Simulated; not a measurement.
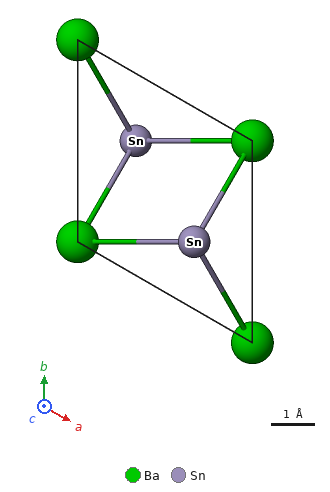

Fig. 1: The input geometry (ball-and-stick view of the cell of the calculation, along the c axis). Near neighbours in the crystal (not all of them lie inside the picture): Ba has 6 Sn at 3.52 Å; Sn has 3 Ba at 3.52 Å and 3 Sn at 2.98 Å.

## Single-point calculation, with input and output: BaSn$_{2}$

The run: single-point calculation of BaSn$_{2}$ (P-3m1, 3 atoms in the cell). Method and program: DFT, PBE, all-electron LAPW, scalar-relativistic, no spin polarisation.

It belongs to a series of runs on one base structure; here: reactant 1, LAPW.

## Output
```
LAPW: plane waves up to 7.875 Å⁻¹, error target 5.0e-4 eV per atom; small_component_spin mean_spin; Sn in spheres of 1.492 Å, 22 of its electrons in bands, Dirac shells []; Ba in spheres of 1.492 Å, 28 of its electrons in bands, Dirac shells [] (how accurate: hamiltonian.pseudopotentials.lapw.basis_error, Limitations)
Engine: dft, x86_64-unknown-linux-gnu
Pseudopotentials: kind: all_electron
Pseudopotential: Ba, LAPW, valence charge 28, lapw/all_electron/scalar/gaussian/Ba, Koelling and Harmon's equation, gaussian nucleus
Pseudopotential: Sn, LAPW, valence charge 22, lapw/all_electron/scalar/gaussian/Sn, Koelling and Harmon's equation, gaussian nucleus
Functional definition: PBE
  parameter kappa = 0.804
  parameter beta = 0.06672455060314922
  exchange = pbe_x(kappa = kappa, mu = beta*pi^2/3)
  correlation = pbe_c(beta = beta)
Crystal: 3 atoms, lattice volume = 109.203 Å³
Basis set: ecut = 236.27801543979876 eV, 907 PW (Γ), exchange–correlation at level 2
Bands: 44, of which v1, the nominal top of the filled ones, is band 36 counted from 1 (35 counted from 0)
Symmetry: 12 space group operations
Space group: P-3m1 (ITA 164), of the structure as read, at distance tolerance 4.8e-5 Å
k-points: 80 of 700
Non-local potential: Ba, projectors of the file, none
Non-local potential: Sn, projectors of the file, none
Initial density: superposition of atomic densities (chi_scale 0.1, normalization cell, long waves kept (reshape's long-wave potential 0.01 eV rms))
Initial wavefunctions: plane waves of lowest kinetic energy (no species holds an atomic orbital)
Functional: x = pbe(κ = 0.804, μ = 0.2195149727645171), c = pbe(β = 0.06672455060314922)
iter 1 solved again at ethr=3.64e-4 eV; its pass at ethr=1.00e-1 eV (dr2=2.62e-1 eV) is discarded
SCF iter   1: F=—  HF=-557553.007561 eV  |F-HF|=—  |Δ(HF+E_count)|=         —  Δρ=1.21e-2  dr2=2.63e-1  ethr=3.64e-4  ⟨swp⟩=2.8  Hψ=22672  notcnv=0
preconditioner: auto → Resta (q_TF=auto, 2.545 Å⁻¹)  ε∞=2.4  [insulator: Δε(μ)=0.160 eV  Ē_g=18.161 eV  σ=0.050 eV  W_gap=0.66  n_scr=22 (ndim 8)  ℏωp=21.3 eV  f_vac=0.000  D(μ)=0.11/eV (n_scr^D=0)  ε∞_Penn≈2.4]
SCF iter   2: F=—  HF=-557552.951919 eV  |F-HF|=—  |Δ(HF+E_count)|=   5.56e-2  Δρ=6.98e-3  dr2=9.60e-2  ethr=3.64e-4  ⟨swp⟩=2.1  Hψ=10967  notcnv=0
SCF iter   3: F=—  HF=-557552.952575 eV  |F-HF|=—  |Δ(HF+E_count)|=   6.56e-4  Δρ=2.87e-3  dr2=1.58e-2  ethr=1.33e-4  ⟨swp⟩=2.0  Hψ=10885  notcnv=0
iter 4 solved again at ethr=9.50e-7 eV; its pass at ethr=2.19e-5 eV (dr2=6.84e-4 eV) is discarded
SCF iter   4: F=—  HF=-557552.954789 eV  |F-HF|=—  |Δ(HF+E_count)|=         —  Δρ=5.71e-4  dr2=6.87e-4  ethr=9.50e-7  ⟨swp⟩=2.0  Hψ=17559  notcnv=0
the basis was enlarged: its passes take 329.9 KiB over the memory plan, 2 of 2 planned eigensolver slots
SCF iter   5: F=—  HF=-557552.955139 eV  |F-HF|=—  |Δ(HF+E_count)|=   3.50e-4  Δρ=2.18e-4  dr2=7.93e-5  ethr=9.50e-7  ⟨swp⟩=3.0  Hψ=10595  notcnv=0
SCF iter   6: F=—  HF=-557552.955161 eV  |F-HF|=—  |Δ(HF+E_count)|=   2.20e-5  Δρ=6.07e-5  dr2=7.02e-6  ethr=1.10e-7  ⟨swp⟩=3.0  Hψ=10660  notcnv=0
SCF iter   7: F=—  HF=-557552.955165 eV  |F-HF|=—  |Δ(HF+E_count)|=   3.70e-6  Δρ=2.63e-5  dr2=1.19e-6  ethr=9.76e-9  ⟨swp⟩=3.0  Hψ=10661  notcnv=0
SCF iter   8: F=-557552.955166 eV  HF=-557552.955166 eV  |F-HF|=1.92e-8  |Δ(HF+E_count)|=   1.24e-6  Δρ=3.09e-6  dr2=1.56e-8  ethr=1.65e-9  ⟨swp⟩=3.0  Hψ=10781  notcnv=0
SCF 1 converged in 8 iterations: F = -557552.955166 eV  dr2 = 1.56e-8
SCF converged after 8 iterations
Free energy (F): -557552.955166 eV
Harris-Foulkes:  -557552.955166 eV  (|F-HF|=1.92e-8)
Internal energy: -557552.953510 eV  (E = F + TS)
E sigma→0 (E₀):  -557552.954338 eV
Entropy (-TS):   -0.001656 eV (-0.552 meV/atom)
Fermi energy:    11.294637 eV
--- Per-component energies (eV) ---
  E_band       = -3707.387655
  E_kinetic    = 589444.531251
  E_xc         = -14389.506593
  E_electrostatic = -1132607.978168  (all electrons and nuclei)
  E_smearing   = -0.001656  (= −TS)
  E_closure    = 0.000000  (closes the sum)
  E_atoms      = -557541.620762  (free atoms, spherical and without spin; not in F)
  Σ components = -557552.955166   (vs F -557552.955166, Δ=0.00e0)
  Basis errors (estimates in eV, not in F): energy 1.9e-4 per atom: plane waves 1.7e-4 (9.0e-5 summed), levels above the bands 6.7e-40, relativity 1.4e-8, radial functions 1.9e-5, core shells 6.9e-9; eigenvalues (radial functions only) 8.6e-6; not estimated: angular momenta, meshes, grids; target (lapw.basis_error) 5.0e-4; muffin-tin radii Sn 1.492 Å, Ba 1.492 Å
--- Forces (eV/Å), atoms counted from 1 ---
  atom   1  Ba     0.00000000     0.00000000     0.00000000
  atom   2  Sn     0.00000000    -0.00000000     0.00212525
  atom   3  Sn     0.00000000     0.00000000    -0.00212525
  max |Σ_I F_I| component: 5.78e-19 eV/Å
--- Stress (GPa, compression-positive) ---
        0.007764       0.000000      -0.000000
        0.000000       0.007764       0.000000
       -0.000000       0.000000       0.012105
  P = ⅓ Tr σ = 0.0092 GPa (0.092 kbar)
--- Band table (eV; the first three rows and the last of 80) ---
  k-point 0: bands = ["-227.1197", "-164.2417", "-164.2360", "-164.2360", "-118.1175", "-118.1167", "-73.9094", "-73.9094", "-73.9033", "-73.9033", "-73.8799", "-73.8784", "-73.0194", "-73.0167", "-73.0167", "-73.0091", "-73.0091", "-17.1547", "-10.2848", "-10.2848", "-10.1931", "-10.1931", "-10.1107", "-10.0836", "-10.0392", "-10.0392", "-10.0033", "-10.0033", "-2.4951", "-2.2676", "-2.2676", "1.7361", "7.2219", "9.9555", "10.0104", "10.0104", "11.5522", "13.2285", "13.2285", "13.9070", "14.1065", "14.1065", "14.6241", "14.6241"]
  k-point 1: bands = ["-227.1197", "-164.2417", "-164.2360", "-164.2360", "-118.1175", "-118.1167", "-73.9094", "-73.9094", "-73.9033", "-73.9033", "-73.8799", "-73.8784", "-73.0194", "-73.0167", "-73.0167", "-73.0091", "-73.0091", "-17.1545", "-10.2851", "-10.2851", "-10.1932", "-10.1932", "-10.1106", "-10.0835", "-10.0391", "-10.0391", "-10.0031", "-10.0031", "-2.5169", "-2.2670", "-2.2670", "1.8190", "6.9800", "10.0809", "10.0809", "10.1198", "11.6750", "12.7819", "12.7819", "14.0021", "14.0159", "14.0159", "15.0361", "15.0361"]
  k-point 2: bands = ["-227.1197", "-164.2417", "-164.2360", "-164.2360", "-118.1175", "-118.1167", "-73.9094", "-73.9094", "-73.9033", "-73.9033", "-73.8799", "-73.8784", "-73.0194", "-73.0167", "-73.0167", "-73.0091", "-73.0091", "-17.1540", "-10.2855", "-10.2855", "-10.1934", "-10.1934", "-10.1106", "-10.0831", "-10.0389", "-10.0389", "-10.0027", "-10.0027", "-2.5643", "-2.2656", "-2.2656", "2.0167", "6.4994", "10.2736", "10.2736", "10.4242", "12.0063", "12.1758", "12.1758", "13.5708", "13.5708", "13.7914", "15.8122", "16.0751"]
  k-point 79: bands = ["-227.1197", "-164.2417", "-164.2360", "-164.2360", "-118.1172", "-118.1171", "-73.9099", "-73.9069", "-73.9061", "-73.9028", "-73.8790", "-73.8789", "-73.0194", "-73.0167", "-73.0167", "-73.0091", "-73.0091", "-17.1396", "-10.3056", "-10.2071", "-10.1857", "-10.1389", "-10.1323", "-10.1080", "-10.1032", "-10.0333", "-10.0254", "-9.9857", "-2.4638", "-2.4618", "-2.4113", "3.6423", "4.2443", "8.4062", "9.3551", "9.6161", "12.6709", "13.2291", "13.6428", "14.4973", "14.7616", "15.1982", "16.3444", "16.6945"]
```

This output came from the following input.

## The input
```yaml
crystal:
  lattice:
    - [4.755004502, 0.0, 0.0]
    - [-2.377502251, 4.1179546938, 0.0]
    - [0.0, 0.0, 5.5769978315]
  atoms:
    - { symbol: Ba, position: [0.0, 0.0, 0.5] }
    - { symbol: Sn, position: [0.6666666667, 0.3333333333, 0.8951402604] }
    - { symbol: Sn, position: [0.3333333333, 0.6666666667, 0.1048597396] }
kpoints:
  mp_grid: { grid: [10, 10, 7] }
scf:
  occupations: { method: fermi_dirac, width: 0.05 }
hamiltonian:
  xc: pbe
  pseudopotentials: { kind: all_electron, lapw: { basis_error: 0.0005 } }
output:
  forces: true
  stress: true
  eigenvalues: true
```

Launched with:
```bash
dft run input.yaml --threads 2 --pin off --max-ram 5120MiB --backend cpu --events-out ev --progress --plain --runs-dir out
```

## Summary

```csv
quantity,value
outcome,converged
space group (tolerance 0.01 Å),P-3m1 (164)
electrons in bands (core shells apart),72
free energy,−557552.9552 eV
Fermi energy,11.295 eV
pressure,0.01 GPa
largest force (length of the vector),0.002 eV/Å
hardware,"2 threads of AMD EPYC (Zen 5), 32 GiB of memory available, shared host"
wall time,11 s (CPU time 22 s)
peak memory,0.78 GiB
```
